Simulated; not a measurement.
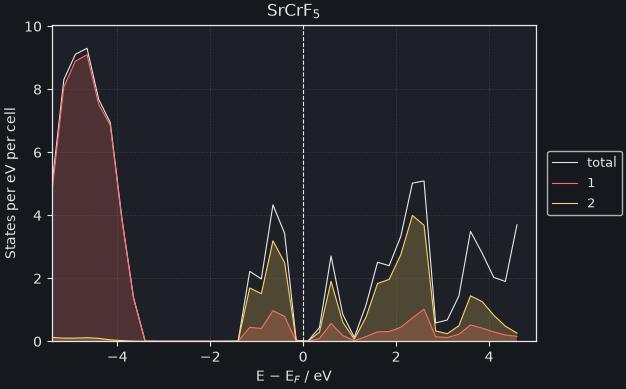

Density of states. Energies are counted from the Fermi level. The partial curves are projected on Löwdin-orthogonalised atomic shells.

Calculation on SrCrF₅ (defect cell), 7 atoms in the cell.

Computed with an electronic-structure code: DFT with PBE, PAW plane waves, spin-orbit coupling, 4×4×4 k mesh, 420 eV cutoff.

The numbered curves are projections. Which is which? The candidates: Cr, F.

Answer. 1 is F; 2 is Cr.

Is there a gap at the Fermi level, and how wide?

Answer. There is a gap; over the k points computed it is 0.78 eV.

The run is magnetic, with a net spin moment of 3.0 μB a cell, so time reversal doesn't pair the spinor levels. The atoms aren't at rest in this cell (largest force 3.1 eV/Å), so the relaxed material can differ.

Cost: the run behind this (7 atoms in its input) needed 36 s (wall time) on 4 threads (processor not recorded). The program was a development build.
